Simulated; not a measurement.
# Al4W: a trial structure relaxed

The task: take a trial cell of Al4W to zero force and stress.

Computed with an electronic-structure code (DFT PBE, scalar-relativistic, plane waves, PAW, unless a step's input says otherwise).

### 1 The structure to begin with

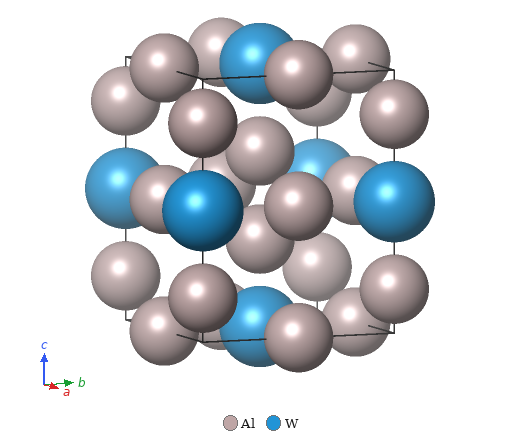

Start, viewed slightly off an axis; aluminium light grey, tungsten blue. Atoms on the faces are drawn again on the opposite ones. The cell drawn here is the conventional one.

Structure file:

```xyz
5
Lattice="-2.1201 2.1201 2.7204 2.1201 -2.1201 2.7204 2.1201 2.1201 -2.7204" Properties=species:S:1:pos:R:3 pbc="T T T"
Al    0.0000    0.0000    4.5296
Al    0.0000    0.0000    0.9112
Al    0.0000    2.1201    0.0000
Al    2.1201    0.0000    0.0000
W     0.0000    0.0000    2.7204
```

The cell is invented: random cell by space group and Wyckoff sites (I4/mmm, No. 139). The dimensions are guesses.

### 2 The guess as it stands, on a coarse mesh

Input file input.yaml:

```yaml
crystal:
  lattice:
    - [-2.12008769, 2.12008769, 2.72041084]
    - [2.12008769, -2.12008769, 2.72041084]
    - [2.12008769, 2.12008769, -2.72041084]
  atoms:
    - { symbol: Al, position: [0.83252386, 0.83252386, 0.0] }
    - { symbol: Al, position: [0.16747614, 0.16747614, 0.0] }
    - { symbol: Al, position: [0.5, 0.0, 0.5] }
    - { symbol: Al, position: [0.0, 0.5, 0.5] }
    - { symbol: W, position: [0.5, 0.5, 0.0] }
basis:
  ecutwfc: 420
kpoints:
  mp_grid: { grid: [6, 6, 6] }
hamiltonian:
  xc: pbe
scf:
  occupations: { method: gaussian, width: 0.1 }
  lower_state_search: "off"
output:
  forces: true
  stress: true
  eigenvalues: true
```

Launch:

```console
> dft run input.yaml --threads 1 --pin off --max-ram 2560MiB --backend cpu --events-out ev --progress --plain --runs-dir out
```

Log, shortened:

```text
Warning: RAYON_NUM_THREADS=1 ignored (pool sized by the plan → 1); use --threads N
[...]
Pseudopotentials: kind: paw
Pseudopotential: Al, paw, valence charge 3, recommended cutoff 420 eV (normal), Al.paw
Pseudopotential: W, paw, valence charge 14, recommended cutoff 420 eV (normal), W.paw
Functional definition: PBE
[...]
Crystal: 5 atoms, lattice volume = 48.911 Å³
Basis set: ecut = 420 eV, 961 PW (Γ), exchange–correlation on 60×60×60 points (8 copies of the dense FFT grid, shifted against one another)
Bands: 18, of which v1, the nominal top of the filled ones, is band 13 counted from 1 (12 counted from 0)
Symmetry: 16 space group operations
Space group: I4/mmm (ITA 139), of the structure as read, at distance tolerance 3.7e-5 Å
[...]
Fermi energy:    18.415043 eV
[...]
--- Forces (eV/Å), atoms counted from 1 ---
  atom   1  Al    -0.00000000    -0.00000000     3.62651348
  atom   2  Al     0.00000000     0.00000000    -3.62651348
  atom   3  Al     0.00000000     0.00000000     0.00000000
  atom   4  Al     0.00000000     0.00000000    -0.00000000
  atom   5  W      0.00000000     0.00000000    -0.00000000
[...]
--- Stress (GPa, compression-positive) ---
      147.985678       0.000000       0.000000
        0.000000     147.985678       0.000000
        0.000000       0.000000     375.638320
  P = ⅓ Tr σ = 223.8699 GPa (2238.699 kbar)
--- Band table (eV; the first three rows and the last of 30) ---
  k-point 0: bands = ["-53.6001", "-19.1038", "-18.5110", "-18.5110", "4.6717", "13.0668", "13.0668", "14.4297", "14.5634", "15.6429", "15.6438", "15.6438", "16.5098", "16.9259", "21.8905", "22.3751", "22.3751", "24.1349"]
[...]
```

Wall time 1.6 s (1 thread of Arm Neoverse V2, shared host); peak memory 0.31 GiB.

Read-out: pressure 223.9 GPa, largest force 3.63 eV/Å, gap on this mesh none (metal). A guess like this is first relaxed loosely on the coarse mesh.

### 3 Coarse relaxation

Edit input.yaml of step 2 so:

```diff
@@ -24 +24,6 @@
   eigenvalues: true
+relax:
+  adjacent_minimum: "off"
+  f_tol: 0.04
+  max_steps: 70
+  cell: { stress_tol: 0.4 }
```

Launch:

```console
> dft run input.yaml --threads 1 --pin off --max-ram 2560MiB --backend cpu --events-out ev --progress --plain --runs-dir out
```

Log:

```text
Warning: RAYON_NUM_THREADS=1 ignored (pool sized by the plan → 1); use --threads N
Engine: dft, aarch64-unknown-linux-gnu
Pseudopotentials: kind: paw
Pseudopotential: Al, paw, valence charge 3, recommended cutoff 420 eV (normal), Al.paw
Pseudopotential: W, paw, valence charge 14, recommended cutoff 420 eV (normal), W.paw
Functional definition: PBE
  parameter kappa = 0.804
  parameter beta = 0.06672455060314922
  exchange = pbe_x(kappa = kappa, mu = beta*pi^2/3)
  correlation = pbe_c(beta = beta)
Crystal: 5 atoms, lattice volume = 48.911 Å³
Basis set: ecut = 420 eV, 961 PW (Γ), exchange–correlation on 60×60×60 points (8 copies of the dense FFT grid, shifted against one another)
Bands: 18, of which v1, the nominal top of the filled ones, is band 13 counted from 1 (12 counted from 0)
Symmetry: 16 space group operations
Space group: I4/mmm (ITA 139), of the structure as read, at distance tolerance 3.7e-5 Å
k-points: 30 of 216
Non-local potential: Al, projectors of the file, l = 0: 2, l = 1: 2, l = 2: 1
Non-local potential: W, projectors of the file, l = 0: 3, l = 1: 2, l = 2: 2, l = 3: 1
PAW form: soft (Blöchl's): semilocal exchange-correlation on the pseudo side does not see the compensation charge
PAW one-centre angular grid: Al, 110 points (default); XC on 64 Gauss nodes
PAW one-centre angular grid: W, 590 points (default); XC on 64 Gauss nodes
Initial density: superposition of atomic densities (neutral atoms: chi_scale 0, normalization atom), corrected by the library's trained network
Initial wavefunctions: pseudopotential atomic-orbital guess
Functional: x = pbe(κ = 0.804, μ = 0.2195149727645171), c = pbe(β = 0.06672455060314922)
SCF iter   1: F=—  HF=-12509.023489 eV  |F-HF|=—  |Δ(HF+E_count)|=         —  Δρ=1.88e-2  dr2=9.05e-2  ethr=1.77e-3  ⟨swp⟩=8.5  Hψ=3927  notcnv=0
preconditioner: auto → Kerker (q_TF=auto, 2.456 Å⁻¹)  [metal: Δε(μ)=0.029 eV  Ē_g=8.214 eV  σ=0.100 eV  W_gap=0.16  n_scr=14 (ndim 8)  ℏωp=22.5 eV  f_vac=0.000  D(μ)=0.93/eV (n_scr^D=0)]
SCF iter   2: F=—  HF=-12509.007416 eV  |F-HF|=—  |Δ(HF+E_count)|=   1.61e-2  Δρ=1.00e-2  dr2=2.37e-2  ethr=3.48e-4  ⟨swp⟩=1.2  Hψ=789  notcnv=0  defer=2
SCF iter   3: F=—  HF=-12509.003414 eV  |F-HF|=—  |Δ(HF+E_count)|=   4.00e-3  Δρ=1.03e-3  dr2=3.60e-4  ethr=9.12e-5  ⟨swp⟩=2.9  Hψ=896  notcnv=0  defer=2
SCF iter   4: F=—  HF=-12509.003313 eV  |F-HF|=—  |Δ(HF+E_count)|=   1.01e-4  Δρ=3.13e-4  dr2=4.30e-5  ethr=1.39e-6  ⟨swp⟩=2.3  Hψ=705  notcnv=0  defer=2
SCF iter   5: F=—  HF=-12509.003360 eV  |F-HF|=—  |Δ(HF+E_count)|=   4.71e-5  Δρ=5.77e-5  dr2=1.49e-6  ethr=1.66e-7  ⟨swp⟩=2.4  Hψ=774  notcnv=0  defer=2
SCF iter   6: F=-12509.003360 eV  HF=-12509.003360 eV  |F-HF|=4.28e-8  |Δ(HF+E_count)|=   6.31e-7  Δρ=1.00e-5  dr2=5.62e-8  ethr=3.85e-10  ⟨swp⟩=10.8  Hψ=3334  notcnv=0
SCF 1 converged in 6 iterations: F = -12509.003360 eV  dr2 = 5.62e-8
relax step   1: F+E_penalty+E_count = -12509.00335973 eV  Δ(F+E_penalty+E_count) = +0.000e0 eV  max|allowed force component| = 3.627e0 eV/Å  Δτ_max = 0.0000 Å  P = +223.870 GPa  Ω = 48.911 Å³  (6 SCF iters, dr2 threshold 1.00e-7 eV, accepted)
Crystal: 5 atoms, lattice volume = 53.300 Å³
Basis set: ecut = 420 eV, 1017 PW (Γ), exchange–correlation on 60×60×60 points (8 copies of the dense FFT grid, shifted against one another)
Initial density: handed on by an earlier stage of this run
Initial wavefunctions: those handed on with the density
iter 1 solved again at ethr=1.23e-3 eV; its pass at ethr=3.10e-3 eV (dr2=3.21e-1 eV) is discarded
SCF iter   1: F=—  HF=-12515.513760 eV  |F-HF|=—  |Δ(HF+E_count)|=         —  Δρ=1.88e-2  dr2=3.16e-1  ethr=1.23e-3  ⟨swp⟩=1.0  Hψ=3599  notcnv=0
preconditioner: auto → none  [insulator: Δε(μ)=0.140 eV  Ē_g=7.734 eV  σ=0.100 eV  W_gap=0.61  n_scr=14 (ndim 8)  ℏωp=21.6 eV  f_vac=0.000  D(μ)=0.48/eV (n_scr^D=0)  ε∞_Penn≈8.8]
SCF iter   2: F=—  HF=-12515.423147 eV  |F-HF|=—  |Δ(HF+E_count)|=   9.06e-2  Δρ=5.99e-3  dr2=1.73e-2  ethr=1.22e-3  ⟨swp⟩=2.2  Hψ=832  notcnv=0
SCF iter   3: F=—  HF=-12515.415489 eV  |F-HF|=—  |Δ(HF+E_count)|=   7.66e-3  Δρ=1.26e-3  dr2=4.62e-4  ethr=6.63e-5  ⟨swp⟩=2.4  Hψ=934  notcnv=0  defer=1
SCF iter   4: F=—  HF=-12515.415199 eV  |F-HF|=—  |Δ(HF+E_count)|=   2.90e-4  Δρ=1.36e-4  dr2=1.22e-5  ethr=1.78e-6  ⟨swp⟩=2.4  Hψ=899  notcnv=0  defer=1
iter 5 did not close the SCF: its close was put off for the readings that it lacked (scf_convergence_deferred on its scf_iter line)
SCF iter   5: F=-12515.415239 eV  HF=-12515.415239 eV  |F-HF|=2.34e-8  |Δ(HF+E_count)|=   4.03e-5  Δρ=2.38e-5  dr2=1.84e-7  ethr=4.71e-8  ⟨swp⟩=2.1  Hψ=792  notcnv=0  defer=1
SCF iter   6: F=-12515.415239 eV  HF=-12515.415239 eV  |F-HF|=1.75e-8  |Δ(HF+E_count)|=   1.44e-8  Δρ=6.43e-6  dr2=2.79e-8  ethr=7.08e-10  ⟨swp⟩=5.3  Hψ=2589  notcnv=0
SCF 2 converged in 6 iterations: F = -12515.415239 eV  dr2 = 2.79e-8
relax step   2: F+E_penalty+E_count = -12515.41523903 eV  Δ(F+E_penalty+E_count) = -6.412e0 eV  max|allowed force component| = 3.092e-1 eV/Å  Δτ_max = 0.0160 Å  P = +163.308 GPa  Ω = 53.300 Å³  energy of the carried Pulay correction = -2.739e-3 eV  (6 SCF iters, dr2 threshold 5.00e-7 eV, accepted)
Crystal: 5 atoms, lattice volume = 58.417 Å³
Basis set: ecut = 420 eV, 1153 PW (Γ), exchange–correlation on 60×60×60 points (8 copies of the dense FFT grid, shifted against one another)
iter 1 solved again at ethr=5.54e-4 eV; its pass at ethr=3.10e-3 eV (dr2=1.44e-1 eV) is discarded
SCF iter   1: F=—  HF=-12520.519465 eV  |F-HF|=—  |Δ(HF+E_count)|=         —  Δρ=1.27e-2  dr2=1.42e-1  ethr=5.54e-4  ⟨swp⟩=1.0  Hψ=3495  notcnv=0
preconditioner: auto → Kerker (q_TF=auto, 2.384 Å⁻¹)  [metal: Δε(μ)=0.087 eV  Ē_g=7.276 eV  σ=0.100 eV  W_gap=0.44  n_scr=14 (ndim 8)  ℏωp=20.6 eV  f_vac=0.000  D(μ)=1.27/eV (n_scr^D=8)]
SCF iter   2: F=—  HF=-12520.478606 eV  |F-HF|=—  |Δ(HF+E_count)|=   4.09e-2  Δρ=6.31e-3  dr2=2.44e-2  ethr=5.44e-4  ⟨swp⟩=2.3  Hψ=702  notcnv=0
SCF iter   3: F=—  HF=-12520.467444 eV  |F-HF|=—  |Δ(HF+E_count)|=   1.12e-2  Δρ=1.62e-3  dr2=1.41e-3  ethr=9.39e-5  ⟨swp⟩=2.4  Hψ=801  notcnv=0
SCF iter   4: F=—  HF=-12520.466911 eV  |F-HF|=—  |Δ(HF+E_count)|=   5.33e-4  Δρ=4.10e-4  dr2=7.90e-5  ethr=5.43e-6  ⟨swp⟩=2.0  Hψ=819  notcnv=0
SCF iter   5: F=—  HF=-12520.466824 eV  |F-HF|=—  |Δ(HF+E_count)|=   8.68e-5  Δρ=4.16e-5  dr2=7.89e-7  ethr=3.04e-7  ⟨swp⟩=2.1  Hψ=817  notcnv=0
SCF iter   6: F=-12520.466824 eV  HF=-12520.466824 eV  |F-HF|=1.06e-8  |Δ(HF+E_count)|=   3.24e-7  Δρ=5.43e-6  dr2=2.00e-8  ethr=1.92e-9  ⟨swp⟩=6.2  Hψ=2567  notcnv=0
SCF 3 converged in 6 iterations: F = -12520.466824 eV  dr2 = 2.00e-8
relax step   3: F+E_penalty+E_count = -12520.46682369 eV  Δ(F+E_penalty+E_count) = -5.052e0 eV  max|allowed force component| = 5.799e-2 eV/Å  Δτ_max = 0.0078 Å  P = +115.575 GPa  Ω = 58.417 Å³  energy of the carried Pulay correction = -5.652e-3 eV  (6 SCF iters, dr2 threshold 5.00e-7 eV, accepted)
[... from here on, the SCF cycles and remarks between the steps are left out ...]
relax step   4: F+E_penalty+E_count = -12524.22526879 eV  Δ(F+E_penalty+E_count) = -3.758e0 eV  max|allowed force component| = 1.197e-1 eV/Å  Δτ_max = 0.0042 Å  P = +79.612 GPa  Ω = 63.930 Å³  energy of the carried Pulay correction = -8.498e-3 eV  (6 SCF iters, dr2 threshold 5.00e-7 eV, accepted)
relax step   5: F+E_penalty+E_count = -12526.90915116 eV  Δ(F+E_penalty+E_count) = -2.684e0 eV  max|allowed force component| = 1.086e-1 eV/Å  Δτ_max = 0.0044 Å  P = +52.991 GPa  Ω = 69.744 Å³  energy of the carried Pulay correction = -1.122e-2 eV  (6 SCF iters, dr2 threshold 5.00e-7 eV, accepted)
relax step   6: F+E_penalty+E_count = -12528.73031325 eV  Δ(F+E_penalty+E_count) = -1.821e0 eV  max|allowed force component| = 1.250e-1 eV/Å  Δτ_max = 0.0046 Å  P = +33.019 GPa  Ω = 75.802 Å³  energy of the carried Pulay correction = -1.379e-2 eV  (6 SCF iters, dr2 threshold 5.00e-7 eV, accepted)
relax step   7: F+E_penalty+E_count = -12529.85724691 eV  Δ(F+E_penalty+E_count) = -1.127e0 eV  max|allowed force component| = 1.227e-1 eV/Å  Δτ_max = 0.0056 Å  P = +18.296 GPa  Ω = 82.021 Å³  energy of the carried Pulay correction = -1.619e-2 eV  (6 SCF iters, dr2 threshold 5.00e-7 eV, accepted)
relax step   8: F+E_penalty+E_count = -12530.43823588 eV  Δ(F+E_penalty+E_count) = -5.810e-1 eV  max|allowed force component| = 1.484e-1 eV/Å  Δτ_max = 0.0069 Å  P = +7.450 GPa  Ω = 88.242 Å³  energy of the carried Pulay correction = -1.839e-2 eV  (6 SCF iters, dr2 threshold 5.00e-7 eV, accepted)
relax step   9: F+E_penalty+E_count = -12530.59309688 eV  Δ(F+E_penalty+E_count) = -1.549e-1 eV  max|allowed force component| = 2.213e-2 eV/Å  Δτ_max = 0.0194 Å  P = -0.570 GPa  Ω = 93.774 Å³  energy of the carried Pulay correction = -2.019e-2 eV  (6 SCF iters, dr2 threshold 5.00e-7 eV, accepted)
relax step  10: F+E_penalty+E_count = -12530.59413697 eV  Δ(F+E_penalty+E_count) = -1.040e-3 eV  max|allowed force component| = 4.528e-3 eV/Å  Δτ_max = 0.0010 Å  P = -0.018 GPa  Ω = 93.303 Å³  energy of the carried Pulay correction = -2.004e-2 eV  (6 SCF iters, dr2 threshold 5.00e-7 eV, accepted)
relax step  11: F+E_penalty+E_count = -12531.24391302 eV  Δ(F+E_penalty+E_count) = -6.498e-1 eV  max|allowed force component| = 3.584e-2 eV/Å  Δτ_max = 0.0000 Å  P = +5.692 GPa  Ω = 93.303 Å³  stress off target by 1.15e1 GPa  SCF on the basis re-selected at this cell (its energy is not comparable with the rows above)  (6 SCF iters)
relax step  12: F+E_penalty+E_count = -12531.41072220 eV  Δ(F+E_penalty+E_count) = -1.668e-1 eV  max|allowed force component| = 1.337e-1 eV/Å  Δτ_max = 0.0169 Å  P = +2.040 GPa  Ω = 96.986 Å³  energy of the carried Pulay correction = -1.290e-3 eV  (6 SCF iters, dr2 threshold 5.00e-7 eV, accepted)
relax step  13: F+E_penalty+E_count = -12531.47524193 eV  Δ(F+E_penalty+E_count) = -6.452e-2 eV  max|allowed force component| = 4.810e-2 eV/Å  Δτ_max = 0.0438 Å  P = -0.073 GPa  Ω = 99.968 Å³  energy of the carried Pulay correction = -2.629e-3 eV  (6 SCF iters, dr2 threshold 5.00e-7 eV, accepted)
relax step  14: F+E_penalty+E_count = -12531.52201638 eV  Δ(F+E_penalty+E_count) = -4.677e-2 eV  max|allowed force component| = 6.581e-2 eV/Å  Δτ_max = 0.0472 Å  P = -0.723 GPa  Ω = 101.440 Å³  energy of the carried Pulay correction = -3.387e-3 eV  (6 SCF iters, dr2 threshold 5.00e-7 eV, accepted)
relax step  15: F+E_penalty+E_count = -12531.53867325 eV  Δ(F+E_penalty+E_count) = -1.666e-2 eV  max|allowed force component| = 4.282e-2 eV/Å  Δτ_max = 0.0363 Å  P = -0.016 GPa  Ω = 101.350 Å³  energy of the carried Pulay correction = -3.309e-3 eV  (6 SCF iters, dr2 threshold 5.00e-7 eV, accepted)
relax step  16: F+E_penalty+E_count = -12531.54074316 eV  Δ(F+E_penalty+E_count) = -2.070e-3 eV  max|allowed force component| = 8.671e-4 eV/Å  Δτ_max = 0.0115 Å  P = -0.102 GPa  Ω = 101.141 Å³  energy of the carried Pulay correction = -3.200e-3 eV  (5 SCF iters, dr2 threshold 5.00e-7 eV, accepted)
Basis set: ecut = 420 eV, 1971 PW (Γ), exchange–correlation on 80×80×80 points (8 copies of the dense FFT grid, shifted against one another)
iter 1 solved again at ethr=9.94e-8 eV; its pass at ethr=3.10e-3 eV (dr2=2.59e-5 eV) is discarded
SCF iter   1: F=—  HF=-12531.548698 eV  |F-HF|=—  |Δ(HF+E_count)|=         —  Δρ=1.92e-4  dr2=5.58e-6  ethr=9.94e-8  ⟨swp⟩=3.0  Hψ=4386  notcnv=0
preconditioner: auto → Kerker (q_TF=auto, 2.176 Å⁻¹)  [metal: Δε(μ)=0.094 eV  Ē_g=5.106 eV  σ=0.100 eV  W_gap=0.46  n_scr=14 (ndim 8)  ℏωp=15.7 eV  f_vac=0.000  D(μ)=2.16/eV (n_scr^D=14)]
SCF iter   2: F=—  HF=-12531.548764 eV  |F-HF|=—  |Δ(HF+E_count)|=   6.54e-5  Δρ=9.94e-5  dr2=9.40e-7  ethr=2.14e-8  ⟨swp⟩=2.0  Hψ=773  notcnv=0
SCF iter   3: F=—  HF=-12531.548787 eV  |F-HF|=—  |Δ(HF+E_count)|=   2.28e-5  Δρ=4.20e-5  dr2=1.60e-7  ethr=3.62e-9  ⟨swp⟩=2.0  Hψ=802  notcnv=0
SCF iter   4: F=-12531.548791 eV  HF=-12531.548791 eV  |F-HF|=2.16e-9  |Δ(HF+E_count)|=   4.57e-6  Δρ=1.55e-6  dr2=1.64e-9  ethr=1.23e-11  ⟨swp⟩=3.3  Hψ=2399  notcnv=0
SCF 17 converged in 4 iterations: F = -12531.548791 eV  dr2 = 1.64e-9
relax step  17: F+E_penalty+E_count = -12531.54879108 eV  Δ(F+E_penalty+E_count) = -8.048e-3 eV  max|allowed force component| = 2.627e-3 eV/Å  Δτ_max = 0.0000 Å  P = -0.065 GPa  Ω = 101.141 Å³  stress off target by 1.90e-1 GPa  SCF on the basis re-selected at this cell (its energy is not comparable with the rows above)  (4 SCF iters)
basis re-selected at this cell: Δ(F+E_penalty+E_count) = -8.048e-3 eV, ΔP = +0.038 GPa vs the last step (what re-selecting the basis moved, of the pressure what is left beyond the Pulay correction that the steps carried, after the strain that the cell walked since its last selection, with what the two solves' SCF thresholds leave and, on support functions, any second-order correction that the steps lacked; it is no measure of the basis error at this ecutwfc). The dense FFT grid was sized anew with the basis: this SCF ran on 40×40×40 points, the steps before it on 36×36×36, so part of this shift can come from that change (see relax.cell in the input reference). This SCF's stress stands 1.90e-1 GPa from its target on what of the cell is left free (relax.cell.stress_tol is 4.00e-1 GPa) and its largest allowed force component is 2.63e-3 eV/Å (relax.f_tol is 4.00e-2 eV/Å): within both
SCF converged after 4 iterations
Free energy (F): -12531.548791 eV
Harris-Foulkes:  -12531.548791 eV  (|F-HF|=2.16e-9)
Internal energy: -12531.538008 eV  (E = F + TS)
E sigma→0 (E₀):  -12531.543400 eV
Entropy (-TS):   -0.010783 eV (-2.157 meV/atom)
Fermi energy:    7.521987 eV
--- Per-component energies (eV) ---
  E_band       = -225.422766
  E_kinetic    = 535.246218
  E_local      = -1568.060161  (includes V_loc(G=0)·N_el)
  E_nonlocal   = 46.749603
  E_hartree    = 624.943928
  E_xc         = -421.223083
  E_vxc        = -348.399129  (∫ρ·V_xc dr)
  E_paw        = -10432.803441  (= ΣΔE_a)
  E_vpaw       = -140.846500  (= ΣTr[D̂ρ^β])
  E_aug_tail   = -0.000067  (compensation charges beyond the density's cutoff)
  E_ewald      = -1316.391005
  E_smearing   = -0.010783  (= −TS)
  E_closure    = 0.000000  (closes the sum)
  Σ components = -12531.548791   (vs F -12531.548791, Δ=0.00e0)
--- Forces (eV/Å), atoms counted from 1 ---
  atom   1  Al     0.00000000     0.00000000    -0.00262659
  atom   2  Al     0.00000000     0.00000000     0.00262659
  atom   3  Al     0.00000000     0.00000000    -0.00000000
  atom   4  Al     0.00000000     0.00000000    -0.00000000
  atom   5  W      0.00000000     0.00000000     0.00000000
  max |Σ_I F_I| component: 3.47e-18 eV/Å
--- Stress (GPa, compression-positive) ---
       -0.190470       0.000000       0.000000
        0.000000      -0.190470       0.000000
        0.000000       0.000000       0.187143
  P = ⅓ Tr σ = -0.0646 GPa (-0.646 kbar)
--- Band table (eV; the first three rows and the last of 30) ---
  k-point 0: bands = ["-65.0786", "-29.5000", "-29.5000", "-29.3709", "-1.4132", "3.8591", "4.6270", "5.8374", "5.8374", "5.9572", "6.6410", "6.6410", "6.8893", "7.0464", "7.4464", "8.2569", "10.6314", "10.6314"]
  k-point 1: bands = ["-65.0786", "-29.5014", "-29.5014", "-29.3710", "-1.0373", "3.7353", "4.5965", "4.8251", "4.8578", "5.1373", "6.6870", "6.7265", "7.1687", "7.4244", "8.7889", "9.2647", "9.8202", "10.2265"]
  k-point 2: bands = ["-65.0784", "-29.5043", "-29.5042", "-29.3711", "0.0410", "3.2125", "3.5903", "4.1977", "4.3437", "4.5245", "5.7054", "6.4357", "6.8806", "8.4885", "8.9487", "10.1849", "10.8409", "11.1612"]
  k-point 29: bands = ["-65.0786", "-29.5001", "-29.5001", "-29.3714", "0.0125", "1.4660", "3.3519", "4.1939", "5.1765", "5.1765", "7.1027", "7.4163", "7.4255", "7.4255", "10.1974", "11.8053", "11.8053", "11.8133"]
--- Relaxed structure (15 steps of the walk, 15 accepted, 2 SCFs on fresh bases) ---
  F+E_penalty+E_count = -12531.54879108 eV   max|allowed force component| = 2.627e-3 eV/Å   (the final SCF, on the basis selected at the relaxed cell)
  cell:  # Å, volume = 101.1409 Å³
    - [-2.43765080109523, 2.43765080109523, 4.255237799495873]
    - [2.43765080109523, -2.43765080109523, 4.255237799495873]
    - [2.43765080109523, 2.43765080109523, -4.255237799495873]
  atoms:
    - { symbol: Al, position: [0.8011611859935276, 0.8011611859935276, -1.8248788736027682e-35] }
    - { symbol: Al, position: [0.19883881400647235, 0.19883881400647235, 3.1123345135019846e-35] }
    - { symbol: Al, position: [0.5, -6.376696675627142e-20, 0.5] }
    - { symbol: Al, position: [-6.376696675627152e-20, 0.5, 0.5] }
    - { symbol: W, position: [0.5, 0.5, -8.192630014407138e-35] }
```

Run time: 35 s. Hardware: 1 thread of Arm Neoverse V2, shared host; peak memory 0.39 GiB.

The steps of the relaxation:

| step | energy from step 1 (eV/cell) | largest force component (eV/Å) | pressure (GPa) | volume (Å³) |
| --- | --- | --- | --- | --- |
| 1 | 0.0000 | 3.6265 | 223.87 | 48.91 |
| 2 | -6.4119 | 0.3092 | 163.31 | 53.30 |
| 3 | -11.4635 | 0.0580 | 115.58 | 58.42 |
| 4 | -15.2219 | 0.1197 | 79.61 | 63.93 |
| 5 | -17.9058 | 0.1086 | 52.99 | 69.74 |
| 6 | -19.7270 | 0.1250 | 33.02 | 75.80 |
| 7 | -20.8539 | 0.1227 | 18.30 | 82.02 |
| 8 | -21.4349 | 0.1484 | 7.45 | 88.24 |
| 9 | -21.5897 | 0.0221 | -0.57 | 93.77 |
| 10 | -21.5908 | 0.0045 | -0.02 | 93.30 |
| 11 | -22.2406 | 0.0358 | 5.69 | 93.30 |
| 12 | -22.4074 | 0.1337 | 2.04 | 96.99 |
| 13 | -22.4719 | 0.0481 | -0.07 | 99.97 |
| 14 | -22.5187 | 0.0658 | -0.72 | 101.44 |
| 15 | -22.5353 | 0.0428 | -0.02 | 101.35 |
| 16 | -22.5374 | 0.0009 | -0.10 | 101.14 |
| 17 | -22.5454 | 0.0026 | -0.06 | 101.14 |

Step 1 is the start. Steps 11, 17 each repeat the geometry before them on a plane-wave basis chosen anew, so the energy can jump there without any move.

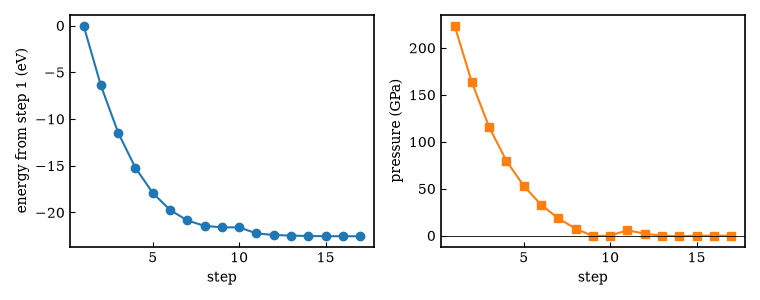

Energy and pressure along the relaxation.

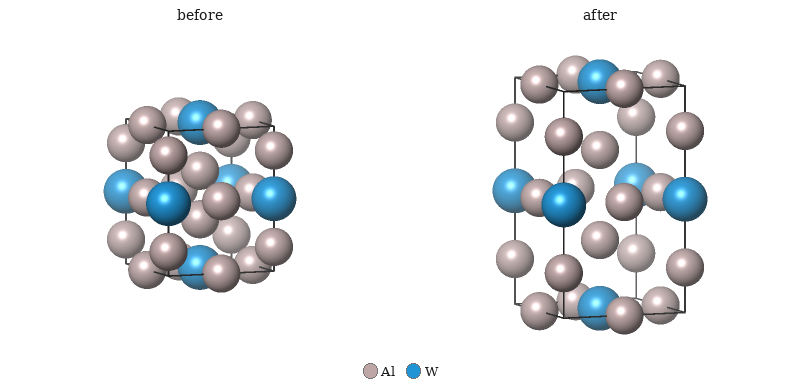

Before and after, at one scale.

Lengths and angles in the start's conventional setting:

|  | before | after | change |
| --- | --- | --- | --- |
| a (Å) | 4.240 | 4.875 | +15.0 % |
| b (Å) | 4.240 | 4.875 | +15.0 % |
| c (Å) | 5.441 | 8.510 | +56.4 % |
| volume (Å³/atom) | 9.78 | 20.23 | +106.8 % |
| shortest distance (Å) | 1.809 | 2.438 | +34.7 % |
| space group (0.01 Å) | I4/mmm | I4/mmm | same |

Forces and stress were held to the start's 16 operations: a distortion of lower symmetry was not tested.

(Continued in part 2 of 3.)
